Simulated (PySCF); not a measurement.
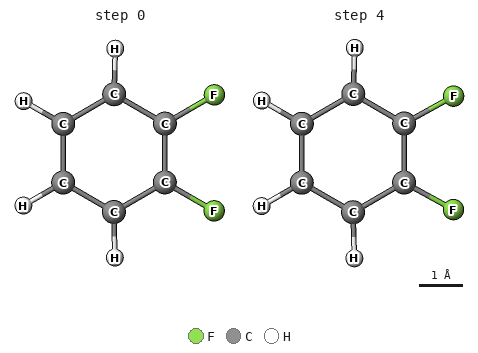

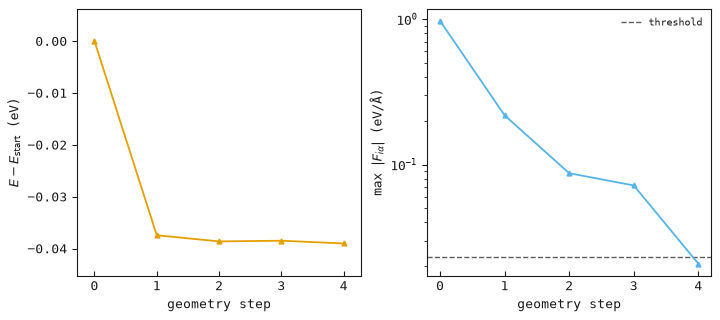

First and last geometry of a relaxation of C6H4F2, with the history of the run. Style: ball-and-stick. Shown face on.

The start comes from GFN2-xTB.

Theory: PBE0-D3(BJ)/def2-SVP geometry optimisation, gas phase (PySCF 2.14.0, density-fitted response routines). 

Read the history and describe the run.

Answer. It converged. The energy falls by 0.039 eV in 4 geometry steps. The largest force component goes from 0.97 to 0.021 eV/Å. The largest moves after the best rigid fit, 0.031 Å, are those of F atoms. By element the largest moves are F 0.031 Å, H 0.023 Å, C 0.010 Å. Among the contacts that change: C–F 1.344 → 1.327 Å, C–H 1.079 → 1.092 Å, C–C 1.384 → 1.395 Å. The run took of the order of 30 core-seconds on a shared host.
